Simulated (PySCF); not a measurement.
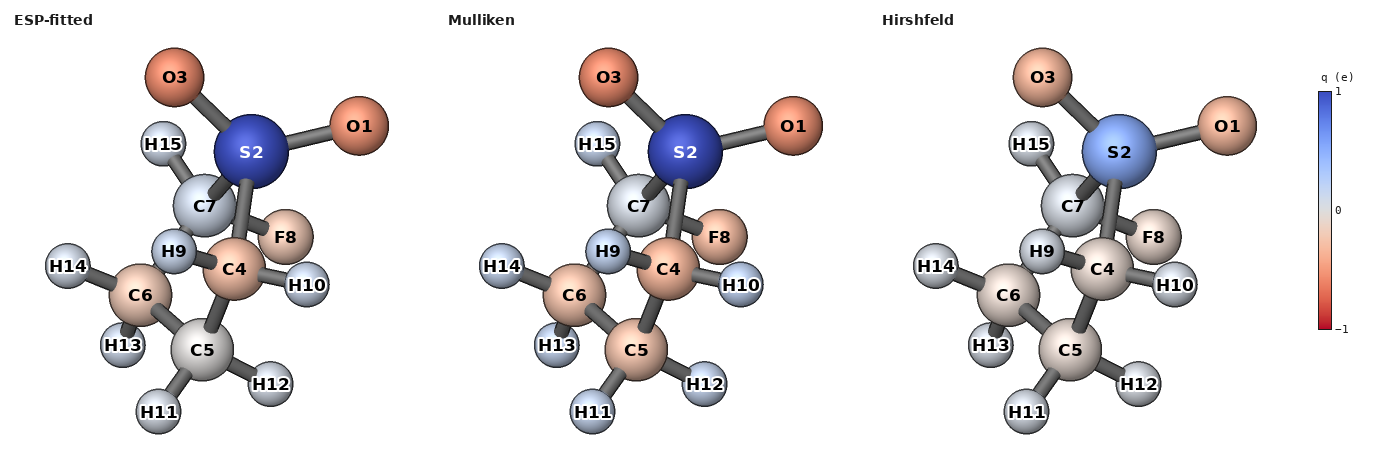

Atomic charges of one calculation by 3 schemes, on one colour scale. Computed geometry: PBE0-D3(BJ)/def2-SVP optimisation. No frequency run is at hand to confirm it as a minimum. Level of theory: PBE0/pcSseg-1 (PySCF 2.14.0).

Which scheme gives the most polar picture (largest mean size of the charges)?

The Mulliken charges are the largest in size here, and the Hirshfeld charges the smallest.

On which atom do the schemes disagree most?

On S2 (from 0.50 to 0.99 e).

List the charges (e), one line for each set of equivalent atoms.

| atom | ESP-fitted | Mulliken | Hirshfeld |
| --- | --- | --- | --- |
| O1 | −0.51 | −0.52 | −0.32 |
| S2 | 0.98 | 0.99 | 0.50 |
| O3 | −0.55 | −0.55 | −0.32 |
| C4 | −0.27 | −0.33 | −0.07 |
| C5 | −0.01 | −0.24 | −0.06 |
| C6 | −0.19 | −0.25 | −0.08 |
| C7 | 0.10 | 0.06 | 0.05 |
| F8 | −0.20 | −0.29 | −0.09 |
| H9 | 0.13 | 0.18 | 0.06 |
| H10 | 0.12 | 0.18 | 0.06 |
| H11 | 0.06 | 0.15 | 0.06 |
| H12 | 0.06 | 0.15 | 0.05 |
| H13 | 0.10 | 0.16 | 0.06 |
| H14 | 0.08 | 0.15 | 0.05 |
| H15 | 0.10 | 0.16 | 0.06 |

Cost: the PBE0/pcSseg-1 NMR shielding run behind this (15 atoms in its input) took 24 s of wall time on one thread (processor not recorded).
